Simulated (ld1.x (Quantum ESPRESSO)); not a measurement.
Pseudopotential generation, with input and output: W

- system: tungsten (W, Z = 74), core [Kr] 4d10 4f14 5s2, reference valence 5p6 5d4 6s1 6p1, valence charge 12.
- method: PAW potential, PBE, scalar-relativistic, made with ld1.x (Quantum ESPRESSO) 7.5

## The input
```
 &input
   title='W', zed=74., rel=1, dft='PBE', iswitch=3,
   config='[Xe] 4f14 5d4 6s1 6p1',
   nld=3, rlderiv=2.65, eminld=-5.0, emaxld=5.0, deld=0.02
 /
 &inputp
   pseudotype=3, lpaw=.true., tm=.true., lloc=-1, rcloc=1.60,
   nlcc=.true., new_core_ps=.true., rcore=0.95,
   which_augfun='PSQ', rmatch_augfun=1.40,
   file_pseudopw='W.UPF', file_wfcaegen='ae.wfc', file_wfcncgen='nc.wfc', file_beta='beta', file_chi='chi', file_wfcusgen='us.wfc'
 /
6
6S  1  0   1.00   0.00  1.50  1.95  0.0
6S  1  0   0.00  -0.05  1.50  1.95  0.0
5P  2  1   6.00   0.00  2.20  2.45  0.0
6P  3  1   1.00   0.00  2.20  2.45  0.0
5D  3  2   4.00   0.00  1.65  2.25  0.0
5D  3  2   0.00   1.45  1.65  2.25  0.0
 &test
   configts(1)='5p6 5d4 6s1 6p1'
 /
```

Launched with:
```bash
ld1.x < W.in > W.out
```

## Output
```
     Program LD1 v.7.5
     --------------------------- All-electron run ----------------------------

     W
     scalar relativistic calculation

     atomic number is 74.00
     dft =PBE   lsd =0 sic =0 latt =0  beta=0.20 tr2=1.0E-14
     Exchange-correlation= PBE
                           (   1   4   3   4   0   0   0)
     mesh =1273 r(mesh) =  99.08072 a.u. xmin = -7.00 dx = 0.01250
     1 Ry =  13.60569312 eV, c = 137.03599908

     n l     nl                  e(Ry)          e(Ha)          e(eV)
     1 0     1S 1( 2.00)     -5108.1516     -2554.0758    -69499.9426
     2 0     2S 1( 2.00)      -881.7422      -440.8711    -11996.7132
     2 1     2P 1( 6.00)      -771.0546      -385.5273    -10490.7320
     3 0     3S 1( 2.00)      -203.1621      -101.5810     -2764.1609
     3 1     3P 1( 6.00)      -170.3892       -85.1946     -2318.2628
     4 0     4S 1( 2.00)       -42.0059       -21.0030      -571.5194
     4 1     4P 1( 6.00)       -31.2580       -15.6290      -425.2867
     3 2     3D 1(10.00)      -132.7223       -66.3611     -1805.7786
     5 0     5S 1( 2.00)        -5.9298        -2.9649       -80.6796
     5 1     5P 1( 6.00)        -3.2937        -1.6468       -44.8128
     4 2     4D 1(10.00)       -17.6420        -8.8210      -240.0310
     4 3     4F 1(14.00)        -2.5583        -1.2791       -34.8070
     5 2     5D 1( 4.00)        -0.4335        -0.2168        -5.8981
     6 0     6S 1( 1.00)        -0.4966        -0.2483        -6.7571
     6 1     6P 1( 1.00)        -0.1555        -0.0778        -2.1160

     final scf error:  7.5E-15 reached in  30 iterations

     Etot =  -32284.705784 Ry,  -16142.352892 Ha, -439255.799470 eV

     Ekin =   35580.166621 Ry,   17790.083311 Ha,  484092.828312 eV
     Encl =  -79823.493578 Ry,  -39911.746789 Ha,-1086053.957629 eV
     Eh   =   12603.875750 Ry,    6301.937875 Ha,  171484.465610 eV
     Exc  =    -645.254577 Ry,    -322.627289 Ha,   -8779.135763 eV

     normalization and overlap integrals

     s(1S/1S) =  1.000000  <r> =   0.0183  <r2> =    0.0005  r(max) =   0.0115
     s(2S/2S) =  1.000000  <r> =   0.0776  <r2> =    0.0071  r(max) =   0.0653
     s(2P/2P) =  1.000000  <r> =   0.0694  <r2> =    0.0059  r(max) =   0.0541
     s(3S/3S) =  1.000000  <r> =   0.2010  <r2> =    0.0462  r(max) =   0.1842
     s(3P/3P) =  1.000000  <r> =   0.2013  <r2> =    0.0470  r(max) =   0.1842
     s(4S/4S) =  1.000000  <r> =   0.4495  <r2> =    0.2281  r(max) =   0.4204
     s(4P/4P) =  1.000000  <r> =   0.4780  <r2> =    0.2599  r(max) =   0.4419
     s(3D/3D) =  1.000000  <r> =   0.1824  <r2> =    0.0390  r(max) =   0.1490
     s(5S/5S) =  1.000000  <r> =   1.0671  <r2> =    1.2796  r(max) =   0.9593
     s(5P/5P) =  1.000000  <r> =   1.2487  <r2> =    1.7688  r(max) =   1.0870
     s(4D/4D) =  1.000000  <r> =   0.5113  <r2> =    0.3030  r(max) =   0.4531
     s(4F/4F) =  1.000000  <r> =   0.6078  <r2> =    0.4644  r(max) =   0.4310
     s(5D/5D) =  1.000000  <r> =   2.0203  <r2> =    4.9576  r(max) =   1.4858
     s(6S/6S) =  1.000000  <r> =   3.1065  <r2> =   11.0004  r(max) =   2.6076
     s(6P/6P) =  1.000000  <r> =   4.5669  <r2> =   24.3404  r(max) =   3.6090

     ------------------------ End of All-electron run ------------------------

     --------------------- Generating PAW atomic setup --------------------

      Generating local potential from pseudized AE potential:
      Matching radius rcloc =   1.6000

      Local pseudo, rcloc= 1.601 Estimated cut-off energy=     9.76 Ry

      Computing core charge for nlcc:

       r > 0.96 : true rho core
      Core charge pseudized with two Bessel functions
      Integrated core pseudo-charge :  21.88
      Wfc-us  6S rcutus= 1.956  Estimated cut-off energy=    30.49 Ry
      Wfc-us  6S rcutus= 1.956  Estimated cut-off energy=    30.90 Ry
      Wfc-us  5P rcutus= 2.450  Estimated cut-off energy=    14.82 Ry
      Wfc-us  6P rcutus= 2.450  Estimated cut-off energy=    27.77 Ry
      Wfc-us  5D rcutus= 2.273  Estimated cut-off energy=    22.37 Ry
      Wfc-us  5D rcutus= 2.273  Estimated cut-off energy=    38.43 Ry

     Required augmentation: PSQ   radius:    1.400000

     Q pseudized with Bessel functions
     Expected ecutrho=     191.6983 due to l1=  2   l2=  2

 %%%%%%%%%%%%%%%%%%%%%%%%%%%%%%%%%%%%%%%%%%%%%%%%%%%%%%%%%%%%%%%%%%%%%%%%%%%%%%
     Error in routine new_paw_hamiltonian (1):
     negative rho
 %%%%%%%%%%%%%%%%%%%%%%%%%%%%%%%%%%%%%%%%%%%%%%%%%%%%%%%%%%%%%%%%%%%%%%%%%%%%%%

     stopping ...
```

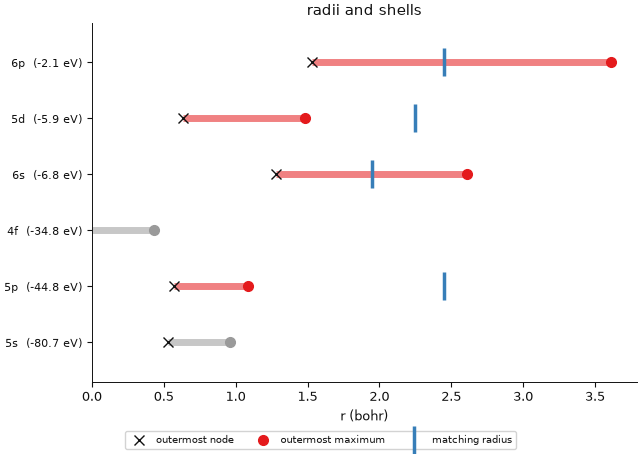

Figure 1. Outer shells of the all-electron reference atom: each bar runs from the outermost node (or the nucleus) to the outermost maximum of u(r); the tick is the radius chosen for the pseudo-wave. Shells without a tick have no pseudo-wave of their own. Levels, nodes and maxima are from ld1.x, scalar-relativistic.

- Radii against the shells: 5p: 2.45 bohr, outside the maximum; 6s: 1.95 bohr, between node and maximum; 5d: 2.25 bohr, outside the maximum; 6p: 2.45 bohr, between node and maximum.

## Outcome

| quantity | value |
| --- | --- |
| outcome | ended with an error |
| hardware | 1 CPU thread, shared host |

## What went wrong

The generator stopped with the message “new_paw_hamiltonian: negative rho”. In words: the spherical valence density built from the smooth waves and the augmentation charge turned negative at some radius.

Cost: the run behind this lasted 0.18 s of wall time on one thread (processor not recorded).
